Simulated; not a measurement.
Single-point calculation of GeSi

GeSi (slab, 4 atoms in the cell), set up with DFT, PBE, dispersion d3bj, plane waves, PAW, PAW set soft_1.

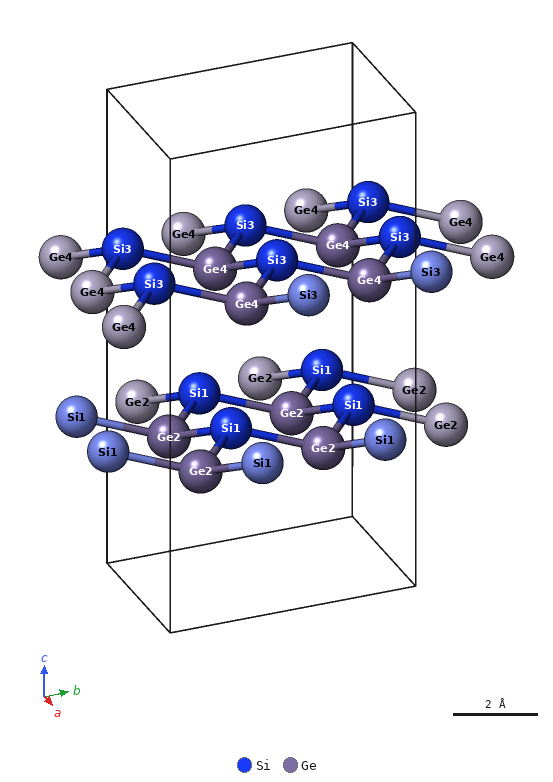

**Figure 1.** The structure (ball-and-stick view of the 2 × 2 repeat of the cell, with the vacuum cut short, seen slightly off an axis; neighbours outside the cell are drawn fainter; atoms are numbered from 1 in the order of the input). Near neighbours in the crystal (not all of them lie inside the picture): Si has 3 Ge at 2.34 Å; Ge has 3 Si at 2.34 Å.

**The input**
```yaml
crystal:
  lattice:
    - [3.9206516688, 0.0, 0.0]
    - [-1.9603258344, 3.3953839446, 0.0]
    - [0.0, 0.0, 18.6760188852]
  atoms:
    - { symbol: Si, position: [0.3333333333, 0.6666666667, 0.2724354411] }
    - { symbol: Ge, position: [0.6666666667, 0.3333333333, 0.2409507094] }
    - { symbol: Si, position: [0.5, 1.0, 0.4913262801] }
    - { symbol: Ge, position: [0.8333333333, 0.6666666667, 0.4598415484] }
basis:
  ecutwfc: 420
  ENCUT: 0.3
kpoints:
  mp_grid: { grid: [9, 9, 1] }
hamiltonian:
  xc: pbe
  pseudopotentials: { kind: paw, paw: { folder: soft_1 } }
  dispersion: d3bj
scf:
  occupations: { method: gaussian, width: 0.1 }
  max_iter: 80
output:
  forces: true
  eigenvalues: true
efield:
  axis: 3
  dipole_correction: true
  ramp_width: 0.04
```

Launch command:
```bash
dft run input.yaml --threads 1 --pin off --max-ram 3072MiB --backend cpu --events-out ev --progress --plain --runs-dir out
```

**Output**
```
Error: YAML parse error: error: line 13 column 3: unknown field `ENCUT`, expected one of ecutwfc, ecutrho_ratio, smooth_cutoff_half_width, xc_grid, low_memory, fft_grid_basis, precision, gaussian, splines
  --> <input>:13:3
   |
11 | basis:
12 |   ecutwfc: 420
13 |   ENCUT: 0.3
   |   ^ unknown field `ENCUT`, expected one of ecutwfc, ecutrho_ratio, smooth_cutoff_half_width, xc_grid, low_memory, fft_grid_basis, precision, gaussian, splines
14 | kpoints:
15 |   mp_grid: { grid: [9, 9, 1] }
   |
```

**What the run reported**

```tsv
quantity	value
outcome	refused by the program
hardware	1 thread of Arm Neoverse V1, 24 GiB of memory available, shared host
```

**What went wrong**

This input holds a deliberate fault: a keyword of another program (`basis.ENCUT`). The program refused the input: “YAML parse error: error: line 13 column 3: unknown field `ENCUT`, expected one of ecutwfc, ecutrho_ratio, smooth_cutoff_half_width, xc_grid, low_memory, fft_grid_basis, precision, gaussian, splines --> <input>:13:3 | 11 | basis: 12 | ecutwfc: 420 13 | ENCUT: 0.3 | ^ unknown field `ENCUT`, expected one of ecutwfc, …”

Timing: the run behind this (4 atoms in its input) lasted 0.02 s of wall time on one thread of Arm Neoverse V1. The machine was shared, so the time is rough. The program was a development build.
